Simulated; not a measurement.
# Neighbours in RbH, shell by shell

RbH (space group F4̄3m, No. 216), with a = 6.589 Å. The picture shows the structure after relaxing cell and atoms with PBE.

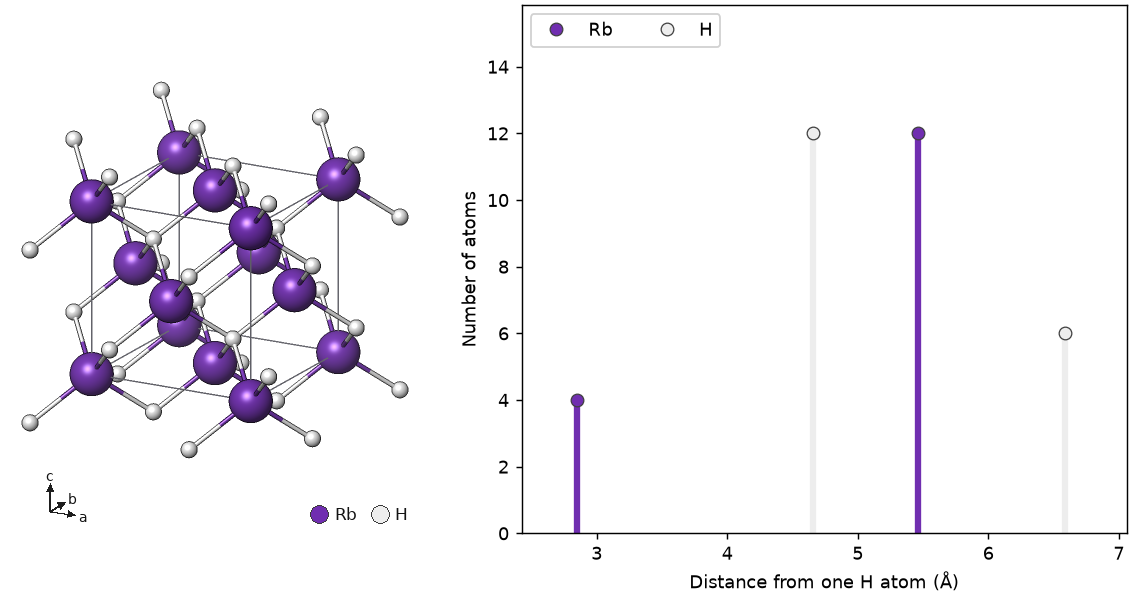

Counting outward from one H, the atoms come in shells: 4 Rb at 2.85 Å, 12 H at 4.66 Å, 12 Rb at 5.46 Å and 6 H at 6.59 Å. These are the distances at which a pair distribution function of the crystal peaks. The nearest other H atoms lie 4.66 Å away, 1.63 times as far as the first shell.

| distance (Å) | element | atoms |
| --- | --- | --- |
| 2.853 | Rb | 4 |
| 4.659 | H | 12 |
| 5.463 | Rb | 12 |
| 6.589 | H | 6 |

The structure was constructed for the calculation and doesn't come from an experiment.

The run (cell relaxation, PBE, RbH, 2 atoms, k-mesh 6×6×6, cutoff 420 eV) took 2 s on 4 threads of Intel Xeon Platinum 8488C (Sapphire Rapids), shared host.
